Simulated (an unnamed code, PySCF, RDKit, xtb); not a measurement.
# Solving Si2H5BrO, step by step, part 2 of 2

Only the formula Si2H5BrO is given. Aim: find the structure of lowest free energy at 600 K, then its properties.

xtb, the unnamed code and PySCF; isolated molecules. Earlier steps stand in the parts before.

## (12) c249a at CCSD(T)/def2-SVP

File input.yaml:

```yaml
crystal:
  periodic: [false, false, false]
  atoms:
    - {symbol: Br, position_ang: [0.230509, -0.056283, -1.392012]}
    - {symbol: O, position_ang: [-0.332369, -1.752412, 1.302488]}
    - {symbol: Si, position_ang: [0.264900, -0.274467, 0.841424]}
    - {symbol: Si, position_ang: [-1.155521, 1.355756, 1.720074]}
    - {symbol: H, position_ang: [0.153821, -2.533601, 1.018129]}
    - {symbol: H, position_ang: [1.702396, -0.129555, 1.220707]}
    - {symbol: H, position_ang: [-2.528376, 1.138091, 1.175910]}
    - {symbol: H, position_ang: [-1.185104, 1.285812, 3.212789]}
    - {symbol: H, position_ang: [-0.654288, 2.698330, 1.298236]}
basis:
  gaussian:
    orbitals: def2-SVP
correlation:
  method: ccsd_t
  frozen_orbitals: {Br: 9, H: 0, O: 1, Si: 5}
```

On the command line:

```
$ dft run input.yaml --threads 2 --pin off --max-ram 4350MiB --events-out events.jsonl --progress --plain --runs-dir runs
```

The program printed (excerpt; [...] marks lines left out):

```text
Warning: RAYON_NUM_THREADS=2 ignored (pool sized by the plan → 2); use --threads N
Functional definition: HF
  name "HF"
[...]
1027 factors; integrals over basis functions are off by at most 1.1e-3 eV
[...]
mean field -87827.01665593 eV, -3227.5833308153 hartree, gradient 3.9e-6 eV, S^2 0.000000; 0 other end points of the search recorded, 0 dependent functions left out
20 core orbitals not correlated: weight in the atoms' cores, before any rotation towards them, 1.000 or more for the frozen orbitals, at most 0.000 for the correlated occupied ones
reference -87827.01665593 eV, -3227.5833308153 hartree; 18, 18 occupied and 69, 69 virtual orbitals, 1027 factors
second order -16.72282968 eV of doubles, -0.00000000 eV of singles
cycle   1  -17.32306260 eV  change   -6.0e-1 eV  update   9.2e-2
[...]
cycle   8  -17.85537838 eV  change   -1.1e-5 eV  update   3.7e-5
perturbative correction -0.41006502 eV, -0.0150696116 hartree
Total energy: -87845.28209934 eV, -3228.2545734798 hartree
```

Run time: 10 s. Hardware: 2 threads of Arm Neoverse V1, shared host.

## (13) The ranking

Energies in kcal/mol from c255a; G adds the thermal terms to the CCSD(T)/def2-SVP + MP2/def2-TZVPP - MP2/def2-SVP energy. The columns left of the relaxed level are at the tight-binding geometries.

```
label             SMILES     spin  GFN2-xTB  HF/STO-3G  r2SCAN-D4/def2-SVP  PBE0-D3(BJ)/def2-SVP  HF/def2-SVP  MP2/def2-SVP  CCSD(T)/def2-SVP + MP2/def2-TZVPP - MP2/def2-SVP     G  share at equilibrium     T1
c255a    [SiH3]O[SiH2]Br  singlet       0.0        0.0                 0.0                   0.0          0.0           0.0                                               0.0   0.0               100.0 %  0.009
c249a  O[Si@H]([SiH3])Br  singlet      50.6       10.4                20.6                  19.4         30.0          26.3                                              25.6  28.4               < 0.1 %  0.010
 c563    O[SiH2][SiH2]Br  singlet      49.5       15.1                26.1                  23.2         33.9          30.5                                              29.5  33.0               < 0.1 %  0.010
```

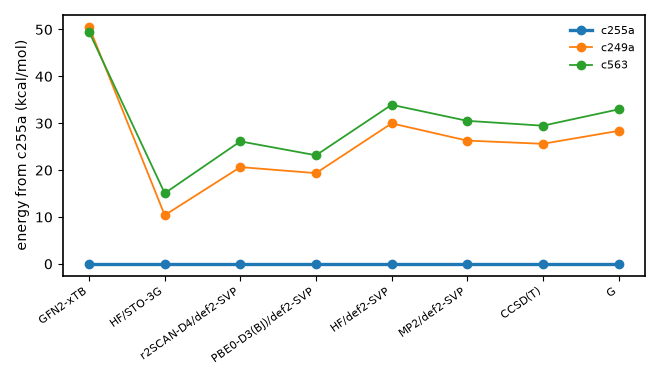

The finalists at each level, measured from c255a.

Lowest found: c255a, `[SiH3]O[SiH2]Br`, a singlet of point group C1. Bond lengths: O2–Si3 1.668 Å, Br1–Si4 2.230 Å, O2–Si4 1.642 Å, Si3–H5 1.488 Å, Si3–H6 1.491 Å, Si3–H7 1.492 Å, Si4–H8 1.486 Å, Si4–H9 1.484 Å. Some angles: Si3–O2–Si4 144.5°, Br1–Si4–O2 109.7°, O2–Si3–H5 107.4°, O2–Si3–H6 110.1°, O2–Si3–H7 110.1°, Br1–Si4–H8 107.2°, Br1–Si4–H9 107.9°, O2–Si4–H8 110.5°, O2–Si4–H9 109.4°, H5–Si3–H6 110.0°.

```xyz
9

Br    0.7485   -3.6663    0.8436
O     1.9301   -0.7107    0.8852
Si    2.9107   -0.6127   -0.4605
Si    1.1428   -1.7397    1.8941
H     3.2196    0.8265   -0.6807
H     2.2048   -1.1707   -1.6491
H     4.1751   -1.3712   -0.2289
H     1.9816   -2.0496    3.0809
H    -0.1646   -1.1514    2.2756
```

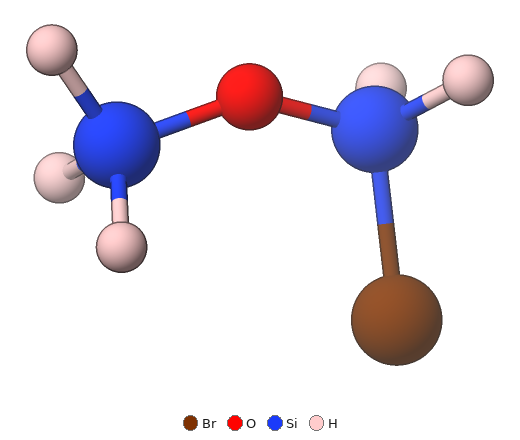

The lowest structure found, seen from a chosen angle (bromine brown, oxygen red, silicon blue, hydrogen pink).

## (14) Density, orbitals and dipole (PBE0/def2-TZVPD)

File input.yaml:

```yaml
basis:
  gaussian:
    orbitals: def2-TZVPD
crystal:
  periodic: [false, false, false]
  atoms:
    - symbol: Br
      position_ang: [0.748507, -3.666320, 0.843581]
    - symbol: O
      position_ang: [1.930140, -0.710743, 0.885214]
    - symbol: Si
      position_ang: [2.910734, -0.612718, -0.460471]
    - symbol: Si
      position_ang: [1.142821, -1.739729, 1.894090]
    - symbol: H
      position_ang: [3.219557, 0.826461, -0.680717]
    - symbol: H
      position_ang: [2.204791, -1.170732, -1.649095]
    - symbol: H
      position_ang: [4.175051, -1.371245, -0.228875]
    - symbol: H
      position_ang: [1.981558, -2.049613, 3.080934]
    - symbol: H
      position_ang: [-0.164592, -1.151419, 2.275630]
output: {forces: true, orbitals: {seedname: orbitals}}
total_charge: 0
hamiltonian:
  xc: {name: PBE0}
```

On the command line:

```
$ dft run input.yaml --threads 2 --pin off --max-ram 4350MiB --events-out events.jsonl --progress --plain --runs-dir runs
```

The program printed (excerpt; [...] marks lines left out):

```text
Warning: RAYON_NUM_THREADS=2 ignored (pool sized by the plan → 2); use --threads N
[... 2 set-up lines as earlier in the session ...]
[...]
1503 factors; their error is unknown
[...]
mean field -87917.94542724 eV, -3230.9249015273 hartree, gradient 2.6e-5 eV, S^2 0.000000; 0 other end points of the search recorded, 0 dependent functions left out
[...]
reference -87917.94547041 eV, -3230.9249031139 hartree; 38, 38 occupied and 190, 190 virtual orbitals, 1503 factors
[...]
Atom 4 at     3.219557     0.826461    -0.680717 Å, force    -0.044697    -0.119403     0.044409 eV/Å
Atom 5 at     2.204791    -1.170732    -1.649095 Å, force     0.055512     0.053383     0.123725 eV/Å
Atom 6 at     4.175051    -1.371245    -0.228875 Å, force    -0.127998     0.070456    -0.006044 eV/Å
Atom 7 at     1.981558    -2.049613     3.080934 Å, force    -0.068485     0.034849    -0.122366 eV/Å
Atom 8 at    -0.164592    -1.151419     2.275630 Å, force     0.120588    -0.039884    -0.053073 eV/Å
Dipole moment:     0.089511     0.177801     0.054981 e Å
```

Wall time 12 s (2 threads of Arm Neoverse V1, shared host); peak memory 0.76 GiB.

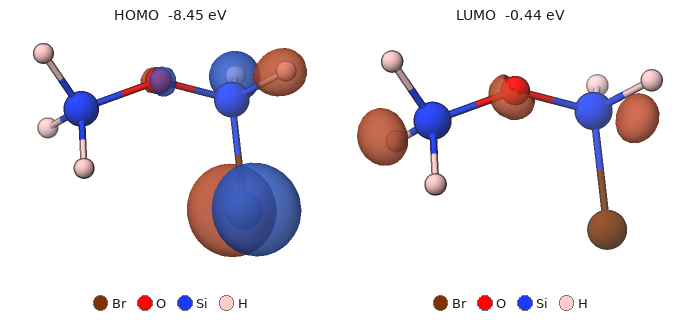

Frontier orbitals of this run, surfaces at ±0.2 Å^-3/2.

## (15) Frequencies after a tight-binding relaxation (GFN2-xTB)

File start.xyz:

```xyz
9
c255a
Br     0.748507    -3.666320     0.843581
O      1.930140    -0.710743     0.885214
Si     2.910734    -0.612718    -0.460471
Si     1.142821    -1.739729     1.894090
H      3.219557     0.826461    -0.680717
H      2.204791    -1.170732    -1.649095
H      4.175051    -1.371245    -0.228875
H      1.981558    -2.049613     3.080934
H     -0.164592    -1.151419     2.275630
```

On the command line:

```
$ xtb start.xyz --gfn 2 --ohess tight
```

The program printed (excerpt; [...] marks lines left out):

```text
[...]
         ::                     SUMMARY                     ::
         :::::::::::::::::::::::::::::::::::::::::::::::::::::
         :: total energy             -14.328137404668 Eh    ::
         :: gradient norm              0.000141959702 Eh/a0 ::
         :: HOMO-LUMO gap              5.646064337658 eV    ::
         ::.................................................::
         :: SCC energy               -14.415246778604 Eh    ::
         :: -> isotropic ES            0.056393858731 Eh    ::
         :: -> anisotropic ES         -0.009216617017 Eh    ::
         :: -> anisotropic XC         -0.023437944375 Eh    ::
         :: -> dispersion             -0.006688078482 Eh    ::
         :: repulsion energy           0.087109373935 Eh    ::
         :: add. restraining           0.000000000000 Eh    ::
         :: total charge              -0.000000000000 e     ::
         :::::::::::::::::::::::::::::::::::::::::::::::::::::
[...]
          | TOTAL ENERGY              -14.328137404675 Eh   |
          | TOTAL ENTHALPY            -14.273379929453 Eh   |
          | TOTAL FREE ENERGY         -14.315775544160 Eh   |
          | GRADIENT NORM               0.000141893084 Eh/α |
[...]
```

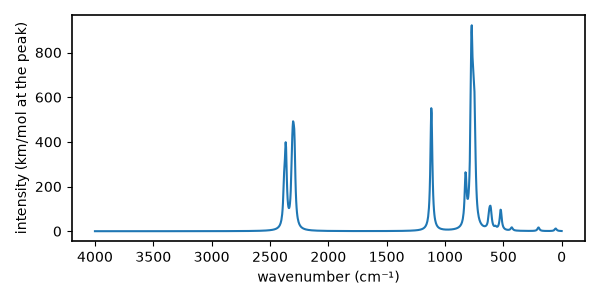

Harmonic infrared spectrum, unscaled, lines broadened by 10 cm⁻¹.

## (16) Electronic excitations (TD-CAM-B3LYP/def2-SVPD)

An in-house driver calls PySCF's response routines at TD-CAM-B3LYP/def2-SVPD; it has no typed input.

The program printed:

```text
coarse grid: 37696 points
cycle   1  E = -3230.9528506370  dE = -9.286e-01  |g| = 7.219e-01  |ddm| = 3.405e+00
cycle   2  E = -3230.8614297028  dE =  9.142e-02  |g| = 1.018e+00  |ddm| = 1.617e+00
cycle   3  E = -3231.0547088618  dE = -1.933e-01  |g| = 7.210e-02  |ddm| = 8.786e-01
cycle   4  E = -3231.0559609553  dE = -1.252e-03  |g| = 2.551e-02  |ddm| = 1.549e-01
cycle   5  E = -3231.0561564872  dE = -1.955e-04  |g| = 7.310e-03  |ddm| = 4.891e-02
cycle   6  E = -3231.0561635205  dE = -7.033e-06  |g| = 7.678e-04  |ddm| = 1.048e-02
final grid: 75000 points
cycle   7  E = -3231.0560870980  dE = -1.945e-07  |g| = 5.307e-04  |ddm| = 2.444e-03
cycle   8  E = -3231.0560871205  dE = -2.249e-08  |g| = 4.395e-04  |ddm| = 1.057e-03
cycle   9  E = -3231.0560871400  dE = -1.955e-08  |g| = 3.609e-05  |ddm| = 4.394e-04
cycle  10  E = -3231.0560871405  dE = -4.266e-10  |g| = 2.763e-05  |ddm| = 8.110e-05
converged SCF energy = -3231.0560871405

Static polarisability (au): isotropic 76.245, principal 67.256 76.245 85.235

Singlet excitations
state   eV       nm        f      main configurations
  1   7.0578    175.7   0.02367   H->L+1 0.89
  2   7.2937    170.0   0.00014   H->L 0.72, H-2->L 0.12
  3   7.3619    168.4   0.03240   H-1->L+1 0.89
  4   7.7172    160.7   0.00394   H-2->L 0.53, H-1->L 0.18, H-3->L 0.10
  5   7.7634    159.7   0.00638   H-1->L 0.32, H-3->L 0.28, H-2->L 0.20
  6   7.9251    156.4   0.00054   H->L+2 0.60, H->L+3 0.19
  7   7.9634    155.7   0.02233   H-3->L 0.43, H-1->L 0.30
  8   8.2142    150.9   0.01520   H-2->L+1 0.65, H-5->L+1 0.10

Triplet excitations (Tamm-Dancoff, eV): 6.6266 6.8882 7.0092
```

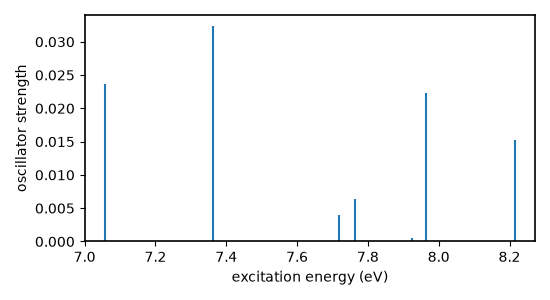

Vertical excitations as sticks.

The roots found:

```
excited state  energy (eV)  strength
            1        7.058    0.0237
            2        7.294    0.0001
            3        7.362    0.0324
            4        7.717    0.0039
            5        7.763    0.0064
            6        7.925    0.0005
            7        7.963    0.0223
            8        8.214    0.0152
```

## (17) NMR shieldings (GIAO PBE0/pcSseg-1)

An in-house driver calls PySCF's response routines at GIAO PBE0/pcSseg-1; it has no typed input.

The program printed:

```text
coarse grid: 37696 points
cycle   1  E = -3230.4544410676  dE = -1.027e+00  |g| = 9.915e-01  |ddm| = 2.799e+00
cycle   2  E = -3230.2523271257  dE =  2.021e-01  |g| = 1.303e+00  |ddm| = 1.407e+00
cycle   3  E = -3230.5436239325  dE = -2.913e-01  |g| = 2.829e-01  |ddm| = 1.141e+00
cycle   4  E = -3230.5576042858  dE = -1.398e-02  |g| = 3.750e-02  |ddm| = 2.112e-01
cycle   5  E = -3230.5578308519  dE = -2.266e-04  |g| = 1.434e-02  |ddm| = 5.005e-02
cycle   6  E = -3230.5578903695  dE = -5.952e-05  |g| = 3.311e-03  |ddm| = 1.842e-02
cycle   7  E = -3230.5578919858  dE = -1.616e-06  |g| = 6.637e-04  |ddm| = 3.663e-03
final grid: 75000 points
cycle   8  E = -3230.5578605944  dE = -3.922e-08  |g| = 7.242e-04  |ddm| = 1.582e-03
cycle   9  E = -3230.5578605992  dE = -4.726e-09  |g| = 7.710e-04  |ddm| = 1.354e-03
cycle  10  E = -3230.5578606584  dE = -5.925e-08  |g| = 4.277e-05  |ddm| = 6.238e-04
cycle  11  E = -3230.5578606589  dE = -4.547e-10  |g| = 1.506e-05  |ddm| = 4.745e-05
converged SCF energy = -3230.5578606589

GIAO shielding tensors (ppm)
atom      isotropic    diamagn.    paramagn.     s11        s22        s33       span
  0 Br    2571.309    3125.724    -554.414   2177.487   2676.537   2859.903    682.416
  1 O      296.817     398.402    -101.585    233.211    287.477    369.763    136.552
  2 Si     387.979     877.641    -489.662    349.617    354.899    459.420    109.803
  3 Si     363.406     876.624    -513.218    333.344    355.668    401.207     67.863
  4 H       26.322      28.394      -2.073     23.024     24.441     31.500      8.476
  5 H       26.160      29.206      -3.047     22.522     25.505     30.452      7.929
  6 H       26.230      26.218       0.012     22.989     24.698     31.004      8.014
  7 H       25.531      25.299       0.232     21.137     24.025     31.431     10.294
  8 H       25.596      29.011      -3.416     21.174     23.986     31.627     10.453
```

Isotropic shieldings, averaged over atoms that the bond graph makes equivalent (absolute, not shifts; non-relativistic, which misses 10 ppm and more beside bromine and heavier atoms):

```
     atoms  shielding (ppm)
       Br1           2571.3
        O2            296.8
       Si3            388.0
       Si4            363.4
H5, H6, H7            26.24
    H8, H9            25.56
```

## (18) The cation at the same geometry (PBE0/def2-TZVPD)

File input.yaml:

```yaml
crystal:
  periodic: [false, false, false]
  atoms:
    - {symbol: Br, position_ang: [0.748507, -3.666320, 0.843581]}
    - {symbol: O, position_ang: [1.930140, -0.710743, 0.885214]}
    - {symbol: Si, position_ang: [2.910734, -0.612718, -0.460471]}
    - {symbol: Si, position_ang: [1.142821, -1.739729, 1.894090]}
    - {symbol: H, position_ang: [3.219557, 0.826461, -0.680717]}
    - {symbol: H, position_ang: [2.204791, -1.170732, -1.649095]}
    - {symbol: H, position_ang: [4.175051, -1.371245, -0.228875]}
    - {symbol: H, position_ang: [1.981558, -2.049613, 3.080934]}
    - {symbol: H, position_ang: [-0.164592, -1.151419, 2.275630]}
basis:
  gaussian:
    orbitals: def2-TZVPD
total_charge: 1
magnetization:
  spin_polarized: true
  initial_magnetization: 1
hamiltonian:
  xc: pbe0
```

On the command line:

```
$ dft run input.yaml --threads 2 --pin off --max-ram 4350MiB --events-out events.jsonl --progress --plain --runs-dir runs
```

The program printed (excerpt; [...] marks lines left out):

```text
Warning: RAYON_NUM_THREADS=2 ignored (pool sized by the plan → 2); use --threads N
[... 2 set-up lines as earlier in the session ...]
[...]
1503 factors; their error is unknown
[...]
mean field -87907.50989183 eV, -3230.5414026745 hartree, gradient 1.1e-5 eV, S^2 0.755762; 7 other end points of the search recorded, 0 dependent functions left out
reference -87907.50993202 eV, -3230.5414041513 hartree; 38, 37 occupied and 190, 191 virtual orbitals, 1503 factors
Total energy: -87907.50993202 eV, -3230.5414041513 hartree
```

Run time: 53 s. Hardware: 2 threads of Arm Neoverse V1, shared host; peak memory 1 GiB.

Difference from the parent: 10.44 eV.

## (19) The anion at the same geometry (PBE0/def2-TZVPD)

Edit input.yaml of step 18 so:

```diff
@@ -15,3 +15,3 @@
     orbitals: def2-TZVPD
-total_charge: 1
+total_charge: -1
 magnetization:
@@ -20,2 +20,4 @@
 hamiltonian:
-  xc: pbe0
+  xc: {name: PBE0}
+scf:
+  lower_state_search: off
```

On the command line:

```
$ dft run input.yaml --threads 2 --pin off --max-ram 4350MiB --events-out events.jsonl --progress --plain --runs-dir runs
```

The program printed (excerpt; [...] marks lines left out):

```text
Warning: RAYON_NUM_THREADS=2 ignored (pool sized by the plan → 2); use --threads N
[... 2 set-up lines as earlier in the session ...]
[...]
1503 factors; their error is unknown
[...]
mean field -87917.13501511 eV, -3230.8951194309 hartree, gradient 2.3e-6 eV, S^2 0.750866; 0 other end points of the search recorded, 0 dependent functions left out
reference -87917.13506484 eV, -3230.8951212583 hartree; 39, 38 occupied and 189, 190 virtual orbitals, 1503 factors
Total energy: -87917.13506484 eV, -3230.8951212583 hartree
Checks for a lower state left out: stability, starts, cluster_reference, orbital_swaps, neighbouring_geometries, increment
```

Wall time 20 s (2 threads of Arm Neoverse V1, shared host); peak memory 1 GiB.

Parent less the species with the added electron: -0.81 eV. The extra electron isn't bound at this geometry, so the number measures the basis, not the molecule.

## (20) The triplet at the same geometry (PBE0/def2-TZVPD)

Edit input.yaml of step 19 so:

```diff
@@ -1 +1,4 @@
+basis:
+  gaussian:
+    orbitals: def2-TZVPD
 crystal:
@@ -12,12 +15,6 @@
     - {symbol: H, position_ang: [-0.164592, -1.151419, 2.275630]}
-basis:
-  gaussian:
-    orbitals: def2-TZVPD
-total_charge: -1
 magnetization:
   spin_polarized: true
-  initial_magnetization: 1
+  initial_magnetization: 2
 hamiltonian:
   xc: {name: PBE0}
-scf:
-  lower_state_search: off
```

On the command line:

```
$ dft run input.yaml --threads 2 --pin off --max-ram 4350MiB --events-out events.jsonl --progress --plain --runs-dir runs
```

The program printed (excerpt; [...] marks lines left out):

```text
Warning: RAYON_NUM_THREADS=2 ignored (pool sized by the plan → 2); use --threads N
[... 2 set-up lines as earlier in the session ...]
[...]
1503 factors; their error is unknown
[...]
mean field -87911.34596843 eV, -3230.6823758893 hartree, gradient 7.0e-6 eV, S^2 2.005619; 7 other end points of the search recorded, 0 dependent functions left out
reference -87911.34602531 eV, -3230.6823779798 hartree; 39, 37 occupied and 189, 191 virtual orbitals, 1503 factors
Total energy: -87911.34602531 eV, -3230.6823779798 hartree
```

It took 79 s on 2 threads of Arm Neoverse V1, shared host; peak memory 1.4 GiB.

It lies 6.60 eV above the singlet.

## (21) Results

The summary covers parts 1 to 2.

```
                                                       quantity                                                                    value
                                         lowest structure found                                             [SiH3]O[SiH2]Br, singlet, C1
                                                  next finalist                    O[Si@H]([SiH3])Br, singlet, 28.4 kcal/mol higher in G
                      share at equilibrium, among the finalists                                                                  100.0 %
                                                         funnel  30 starts, 26 minima at GFN2-xTB, 8 screening runs, 3 relaxed, 3 ranked
harmonic wavenumbers, lowest and highest (PBE0-D3(BJ)/def2-SVP)                                                         15 and 2288 cm⁻¹
                            rotational constants, same geometry                                            0.1724, 0.04079, 0.03384 cm⁻¹
                                dipole moment (PBE0/def2-TZVPD)                                                                   0.99 D
                                  HOMO energy (PBE0/def2-TZVPD)                                                                 -8.45 eV
                                  LUMO energy (PBE0/def2-TZVPD)                                                                 -0.44 eV
                                HOMO–LUMO gap (PBE0/def2-TZVPD)                                                                  8.01 eV
                     lowest excitation (TD-CAM-B3LYP/def2-SVPD)                                                      7.06 eV (f = 0.024)
                   strongest of the states computed, same level                                                      7.36 eV (f = 0.032)
            lowest triplet excitation, same level, Tamm-Dancoff                                                                  6.63 eV
                                     vertical ionisation energy                                                                 10.44 eV
                                     vertical electron affinity                       -0.81 eV (unbound: the value depends on the basis)
                                  vertical triplet less singlet                                                                 +6.60 eV
```

What this shows: The lowest structure found is `[SiH3]O[SiH2]Br`. Among the finalists first place is clear (28.4 kcal/mol); structures outside the list aren't covered. GFN2-xTB, HF/STO-3G, r2SCAN-D4/def2-SVP, PBE0-D3(BJ)/def2-SVP, HF/def2-SVP and MP2/def2-SVP already put its bonding pattern lowest among the structures in one piece. Lowest found is not proven lowest: the search is finite, and each finalist counts with one conformer. Patterns outside the rules of the enumeration were met only by chance. The lowest isomer need not be the one that is made and kept in a bottle, which depends on barriers.
